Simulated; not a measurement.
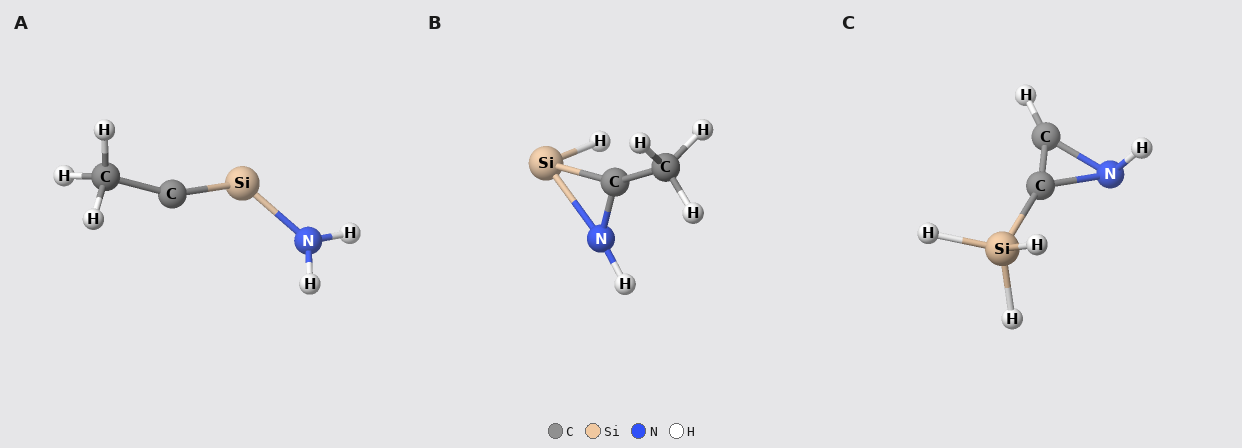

3 stationary structures of one formula. Geometries: PBE0-D4/def2-TZVP. Electronic energies: PBE0-D4/def2-TZVP, without zero-point energy. No frequency run is at hand to confirm each as a minimum. Each is one conformer, not always the lowest.

Question: Rank them by energy, lowest first.

Answer: B is lowest; A lies 106.4 kJ/mol above it, C lies 157.0 kJ/mol above it.

Timing: 3 timed runs behind this (PBE0-D4/def2-TZVP; inputs of 9 atoms) took 30 to 39 s of wall time each, on 2 threads of Arm Neoverse V1 or Intel Xeon 6975P-C. The hosts were shared with other jobs. The program was a development build.
